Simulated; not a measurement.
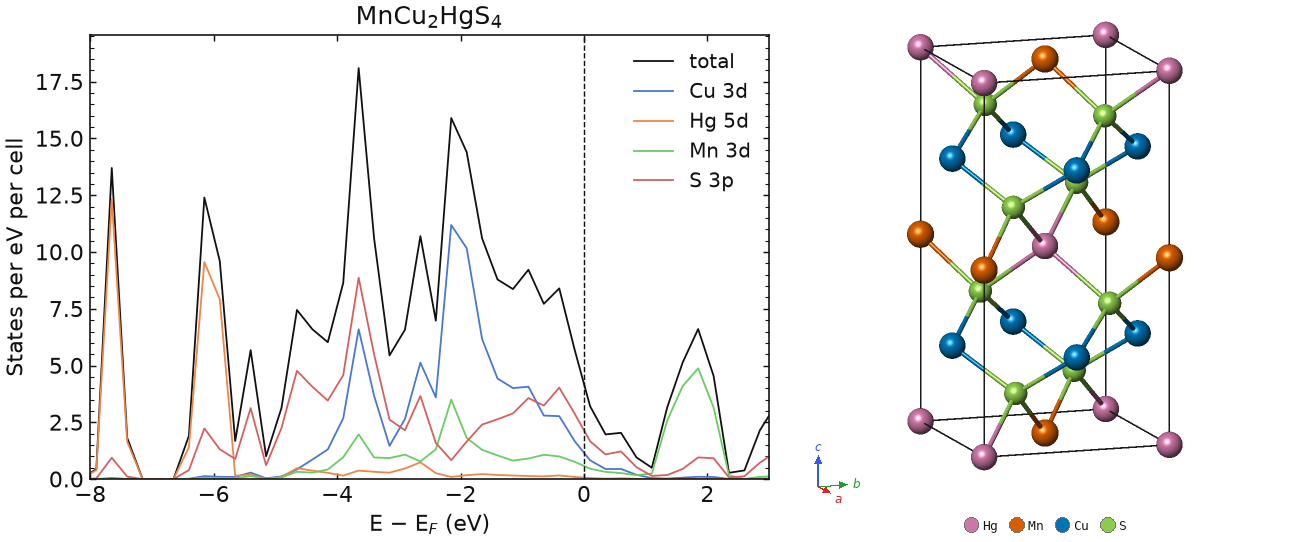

Density of states, beside the structure. Energies are counted from the Fermi level. The partial curves are projected on Löwdin-orthogonalised atomic shells.

Calculation on MnCu2HgS4, space group I-42m (No. 121), 8 atoms in the cell, a structure borrowed from another compound.

DFT with PBE, PAW plane waves, spin-orbit coupling, 4×4×4 k mesh, 420 eV cutoff, cold smearing of 0.087 eV.

Q: Metal or insulator, and how many states lie at the Fermi level?

A: It is a metal. The density of states at the Fermi level isn't well fixed here: it changes fast, and within 0.3 eV it runs from 2.2 to 7.3 per eV and cell.

Q: Where is the centre of the Cu 3d band?

A: Over the range shown, the centre of the Cu 3d weight lies 2.1 eV below the Fermi level, and the shell is essentially full.

The run is magnetic, with a net spin moment of 3.0 μB a cell, so time reversal doesn't pair the spinor levels. The structure was built from a prototype or by substitution, so it need not be a known phase. The atoms aren't at rest in this cell (largest force 0.9 eV/Å), so the relaxed material can differ.

Time and hardware: the run behind this (8 atoms in its input) took 3.1 min of wall time on 4 threads (processor not recorded). The program was a development build.
